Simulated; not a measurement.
# C$_{2}$H$_{7}$FGe (SMILES [CH3][GeH]([CH3])[F]): what the fields show

The calculation's input:

```
crystal:
  periodic: [false, false, false]
  atoms:
    - {symbol: C, position_ang: [-0.447002, 0.248880, 1.523571]}
    - {symbol: C, position_ang: [2.559984, -0.599120, 0.614994]}
    - {symbol: F, position_ang: [1.325317, -1.475619, 3.172834]}
    - {symbol: Ge, position_ang: [0.907740, -1.155405, 1.491912]}
    - {symbol: H, position_ang: [-0.774202, 0.485504, 0.498972]}
    - {symbol: H, position_ang: [-0.029999, 1.159209, 1.979792]}
    - {symbol: H, position_ang: [-1.322007, -0.071315, 2.107965]}
    - {symbol: H, position_ang: [0.364871, -2.494579, 0.944988]}
    - {symbol: H, position_ang: [2.937513, 0.323296, 1.081177]}
    - {symbol: H, position_ang: [3.327706, -1.381499, 0.705254]}
    - {symbol: H, position_ang: [2.377355, -0.405438, -0.453639]}
basis:
  gaussian: {orbitals: def2-TZVPD}
total_charge: 0
hamiltonian: {xc: {name: PBE0}}
output: {forces: true, orbitals: {seedname: orbitals}}
```

Run with:

```sh
dft run input.yaml --threads 2 --pin off --max-ram 4350MiB --events-out events.jsonl --progress --plain --runs-dir runs
```

Geometry: B3LYP-D3(BJ)/def2-SVP.

Method: isolated molecule in a Gaussian basis; Kohn-Sham density functional theory, functional PBE0.

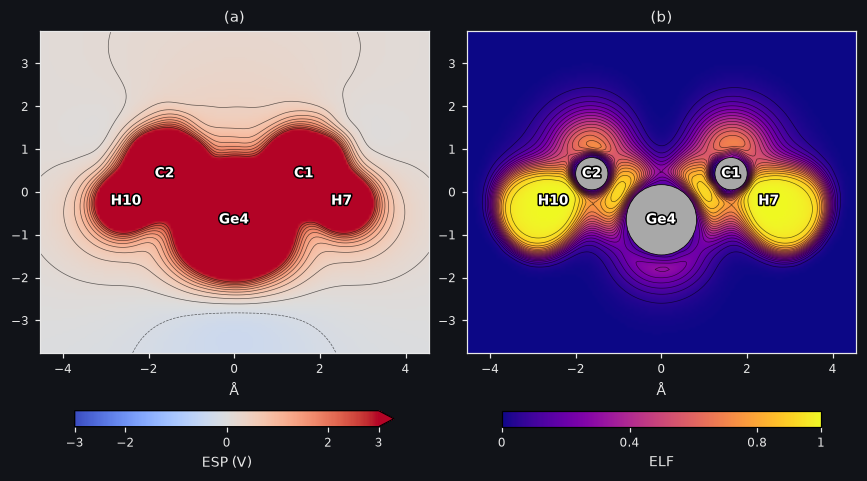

Figure 1. (a) molecular electrostatic potential; (b) ELF on the plane of atoms C1, Ge4 and C2. Grey discs cover the atomic cores in the ELF map.

Question: Read the bonding off the picture.

Answer: Atoms in the plane: C, Ge and H.
C–Ge (1.95 Å): the ELF peaks at about 0.90 between the atoms (localised, covalent bonding).
C–H (1.10 Å): the ELF climbs to about 1 towards the hydrogen, as it does in any bond to H: a covalent bond by its length.
In this plane, outside the dense part of the molecule, the potential is most negative (−0.4 V) near H8, which lies off the plane.

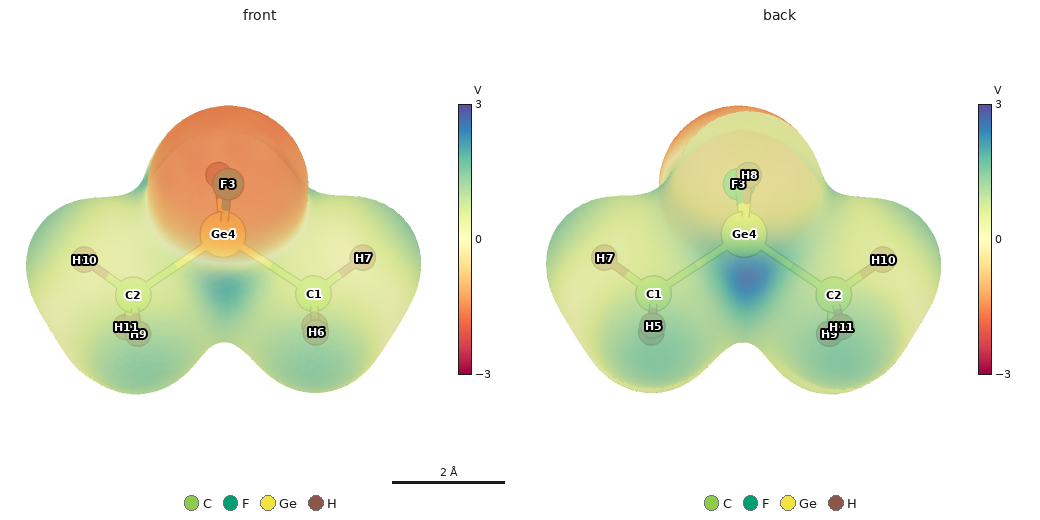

Figure 2. The electrostatic potential painted on the density surface at 0.004 e/bohr³, seen from the front and from behind; red is negative and blue positive.

Question: Where is the surface potential most negative and most positive?

Answer: The most negative region (about −1.7 V) lies over F3, the most positive (about +2.4 V) over Ge4.

Question: How polar is the molecule by this calculation?

Answer: Its dipole moment is 2.65 D.

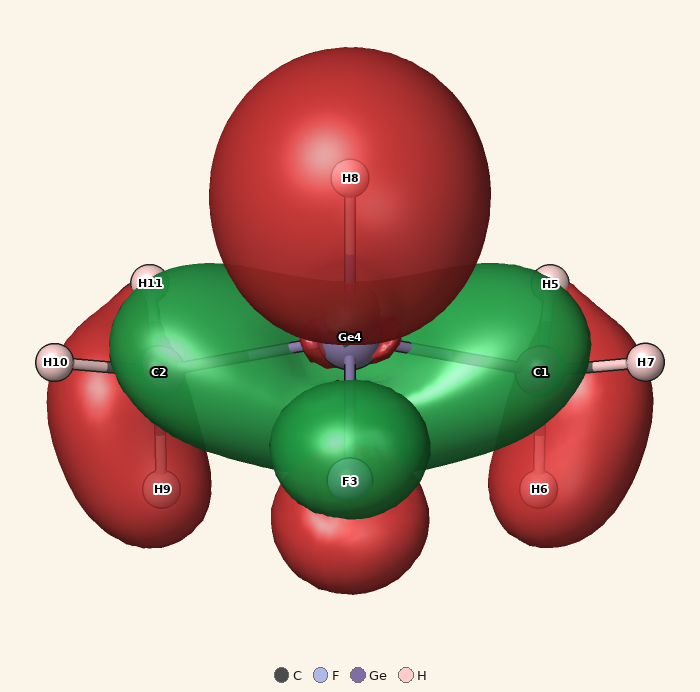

Figure 3. The HOMO−1 at ±0.1 Å⁻³ᐟ² (green and red are the two phases), seen from one side.

Question: Describe this orbital and give its energy.

Answer: Its weight (Hirshfeld) is mainly on Ge4 (about 25 %), H8 (about 25 %), F3 (about 15 %), C2 (about 10 %) and C1 (about 10 %). Its energy is −8.92 eV.

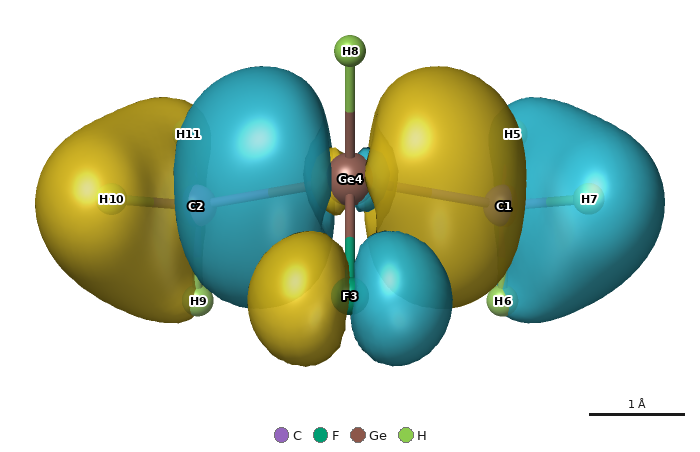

Figure 4. The HOMO at ±0.08 Å⁻³ᐟ² (yellow and cyan are the two phases), seen from one side.

Question: Describe this orbital and give its energy.

Answer: Its weight (Hirshfeld) is mainly on C1 (about 25 %), C2 (about 25 %), Ge4 (about 25 %) and F3 (about 10 %). Its energy is −8.69 eV.

Timing: the run behind this (11 atoms in its input) took 8.7 s of wall time on 2 threads of Arm Neoverse V2. The host was shared, and the program was a development build.
